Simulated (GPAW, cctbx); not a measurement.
# How far are the atoms of YTe from free atoms?

Question: by how much does bonding change the X-ray structure factors of YTe, how firmly does DFT give the change, and what does a routine refinement make of it?

The structure was built from the rock-salt structure type, with a starting volume within about 10 % of a database entry's, and then relaxed; it need not be the stable form. All numbers below are calculated.

### 1. Relax the structure

The density hangs on the geometry, so cell and atoms are relaxed first, with the symmetry held. The cutoff is set higher than for the density because stress converges slowly with plane waves.

Settings: GPAW 26.7.0, PBE, 570 eV, 5×5×5 k-points, Fermi–Dirac width 0.1 eV, BFGS to 0.03 eV/Å.

```text
cell
1.0
     0.000000000    3.095396667    3.095396667
     3.095396667    0.000000000    3.095396667
     3.095396667    3.095396667    0.000000000
Y Te
1 1
Direct
0.000000000 0.000000000 0.000000000
0.500000000 0.500000000 0.500000000
```

```console
$ OMP_NUM_THREADS=1 mpirun -n 4 gpaw python run.py > gpaw.log
```

```text
BFGS:    0      -10.597264        0.159769
BFGS:    1      -10.598183        0.122039
BFGS:    2      -10.599382        0.001399
cell  4.3564 4.3564 4.3564  60.00 60.00 60.00
volume 58.463 A^3, largest force 0.000 eV/A, largest stress 0.01 GPa
```

After 2 steps the volume has changed by -1.4 % and the energy by -0.002 eV; the largest stress left is 0.01 GPa. It took 8.1 s on 4 cores of Arm Neoverse V2 (shared host), peak memory 0.67 GiB.

Relaxed structure: Fm-3m (no. 225), a = 6.1609 Å, b = 6.1609 Å, c = 6.1609 Å, α = 90.00°, β = 90.00°, γ = 90.00°.

```
atom  mult.    x  y  z
 Te1      4  1/2  0  0
  Y1      4    0  0  0
```

### 2. The all-electron density

X-rays see the whole electron density, so the PAW density is rebuilt with its core regions. Subtracting spherical free atoms from the same code cancels the cores and leaves the deformation density Δρ, the part due to bonding.

Settings: PBE, 450 eV, 7×7×7 k-points, Fermi–Dirac width 0.1 eV; primitive cell of 2 atoms.

```console
$ OMP_NUM_THREADS=1 mpirun -n 4 gpaw python run.py > gpaw.log
```

```text
|iter:   1|       0s |  -10.559294 | -0.22 |       |
|iter:   2|       0s |  -10.560077 | -2.04 | -1.40 |
|iter:   3|       1s |  -10.546498 | -1.70 | -1.43 |
...
|iter:   6|       1s |  -10.545248c| -5.46 | -3.28 |
|iter:   7|       2s |  -10.545248c| -7.10 | -3.87 |
|iter:   8|       2s |  -10.545248c| -8.09c| -4.39c|
```

```text
grid (48, 48, 48)  electrons 91.000  moved by bonding 0.330 e
deformation density beyond 0.5 A of the nuclei: max 0.034, min -0.047 e/A^3
atom        x       y       z   Voronoi charge  moment
Te1    0.5000  0.5000  0.5000     -0.190       0.00
Y 2    0.0000  0.0000  0.0000      0.190       0.00
mean inner potential of superposed free atoms 18.876 V
total magnetic moment 0.000 muB
```

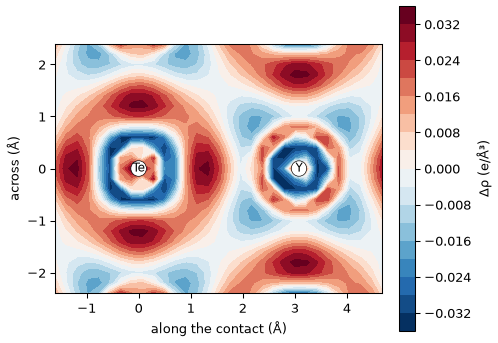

Deformation density in a plane through the shortest contact of the Te atom at the origin; red gains electrons, blue loses them.

Te gains most (-0.19 e) and Y loses most (+0.19 e), as electronegativity suggests. Such charges fall far short of formal ones, since overlapping free atoms already put density on their neighbours. Along the shortest contact from the Te atom at the map's origin, Te–Y at 3.08 Å, Δρ is +0.02 e/Å³ at the midpoint and highest, +0.03, 1.28 Å from Te (points within 0.5 Å of a nucleus left out): little piles up between the atoms. Point values carry grid noise of about 0.01 e/Å³. The run needed 8 iterations, 5.8 s.

### 3. From the density to structure factors

The Fourier components of Δρ, added to those of the free atoms, give the static X-ray structure factors; the Mott–Bethe relation turns them into the Fourier components V of the potential that fast electrons feel.

```text
static structure factors of the conventional cell: F in electrons, V (Mott-Bethe) in volts
   h  k  l      d  |F| table  |F| free   |F| DFT   change   |V| free  |V| DFT  change %
   1  1  1  3.5570    48.607    48.581    48.900    0.319     0.848    0.769     -9.3
   0  2  0  3.0804   305.396   305.566   305.666    0.100    10.868   10.850     -0.2
   0  2  2  2.1782   276.921   276.931   276.624   -0.307     8.097    8.126      0.4
   1  3  1  1.8576    39.817    39.883    39.545   -0.338     0.820    0.842      2.8
   2  2  2  1.7785   257.076   257.126   256.799   -0.327     6.626    6.646      0.3
   0  4  0  1.5402   241.714   241.794   241.979    0.186     5.682    5.674     -0.2
   1  3  3  1.4134    35.857    35.697    35.756    0.059     0.638    0.636     -0.4
   0  4  2  1.3776   229.193   229.275   229.279    0.004     5.012    5.011     -0.0
   2  4  2  1.2576   218.649   218.724   218.688   -0.036     4.503    4.505      0.0
   3  3  3  1.1857    32.333    32.257    32.400    0.143     0.544    0.540     -0.7
   1  5  1  1.1857    32.333    32.257    32.507    0.250     0.544    0.537     -1.3
   0  4  4  1.0891   201.628   201.682   201.688    0.005     3.774    3.774     -0.0
   1  5  3  1.0414    29.163    29.279    29.444    0.164     0.483    0.479     -0.7
   2  4  4  1.0268   194.588   194.630   194.635    0.005     3.500    3.500     -0.0
```

The largest X-ray change is -0.34 e on 131, 0.8 % of |F|. For electrons V goes as (Z − F)/g², so a change of F counts against Z − F, which is small at low angle and wherever the atoms' terms cancel: |V| of 111 moves by -9.3 % (0.85 to 0.77 V) against +0.7 % in |F|. The last three rows still change by up to 0.16 e, so the effect has not died out in this range. The tabulated Hartree–Fock atoms differ from the free DFT atoms by up to 0.17 e, so the choice of reference atom matters too.

### 4. The functional ladder

The same geometry is run with other functionals, to see whether the bonding signal is larger than the spread between approximations. Free atoms are LDA for LDA and PBE otherwise; meta-GGAs and hybrids keep PBE cores. Any other changed setting is in the row's label.

| run | ΔF 131 (e) | ΔF 222 (e) | ΔF 111 (e) | q(Te) (e) | moved (e) | time |
| --- | --- | --- | --- | --- | --- | --- |
| PBE | -0.338 | -0.327 | +0.319 | -0.190 | 0.330 | 5.8 s |
| LDA | -0.319 | -0.337 | +0.319 | -0.187 | 0.325 | 5.1 s |
| revPBE | -0.356 | -0.317 | +0.326 | -0.198 | 0.350 | 5.7 s |
| r2SCAN | -0.431 | -0.368 | +0.455 | -0.252 | 0.398 | 15 s |
| PBE 300 eV | -0.336 | -0.325 | +0.319 | -0.189 | 0.317 | 4.4 s |
| PBE 650 eV | -0.339 | -0.325 | +0.320 | -0.190 | 0.332 | 7.3 s |
| PBE 3×3×3 | -0.352 | -0.348 | +0.337 | -0.198 | 0.346 | 4.4 s |
| PBE 1×1×1 (unsound) | -0.854 | -0.968 | +1.922 | -0.737 | 1.093 | 4.3 s |

At the base's settings ΔF(131) spans -0.431 to -0.319 e, a spread of 33 % of the PBE value; over the three listed reflections the spread is at most 43 %, so the sign holds and the size hangs on the functional. The run marked unsound (k-mesh far too coarse) misses ΔF(131) by 0.516 e. Times are from shared hosts.

### 5. Refining ordinary atoms against data with bonding

Routine crystallography fits spherical atoms. To see the bias, intensities are simulated from tabulated atoms plus the DFT change ΔF, so that bonding alone can misfit (2732 reflections of the full sphere, merged to the counts below, to 0.45 Å, 1 % proportional noise plus counting noise, assumed isotropic U as listed, Δρ smeared by the mean U) and refined with cctbx over different ranges.

```
                    range  data      R1  GooF  U Te1 (true 0.0077)  U Y1 (true 0.0086)  largest shift (Å)  Δρ max, min (e/Å³)
                 all data    98  0.0022  1.10               0.0077              0.0086             0.0000         0.14, -0.25
 low resolution, d > 0.84    22  0.0019  1.13               0.0076              0.0086             0.0000         0.08, -0.06
     high order, d < 0.75    71  0.0024  1.08               0.0077              0.0086             0.0000         0.13, -0.21
occupancies free, d > 0.7    34  0.0018  1.07               0.0077              0.0085             0.0000         0.09, -0.06
```

With all data GooF is 1.10, so at this noise the bonding hardly shows; the top residual peak, near noise level, lies 1.48 Å from Te and 2.53 Å from Y. No U is off by more than 3 s.u. at low resolution. Symmetry fixes every coordinate, so the shifts are zero by construction. With Te1 held at 1 and the scale free, the other occupancies refine to Y1 0.999(0.001), within three s.u. of full.

### 6. Answer

Bonding moves 0.33 e in the primitive cell of YTe and changes the structure factors of the conventional cell in the table above by at most 0.34 e (131, 0.8 %). The shortest bond, Te–Y, has Δρ = +0.02 e/Å³ at its midpoint. At the base's settings ΔF(131) spans -0.431 to -0.319 e, a spread of 33 % of the PBE value; over the three listed reflections the spread is at most 43 %, so the sign holds and the size hangs on the functional. With all data GooF is 1.10, so at this noise the bonding hardly shows. Limits: static density, frozen cores, no spin–orbit coupling.

[Outputs are excerpts: Python notices, other lines and further rows are left out; steps that failed or that the build refused (PBEsol, TPSS) are not shown.]

[Logs are printed without paths, hosts, clocks, repeated set-up lines and the standing remarks that a program may print on its own settings, such as how far it seeks lower states.]
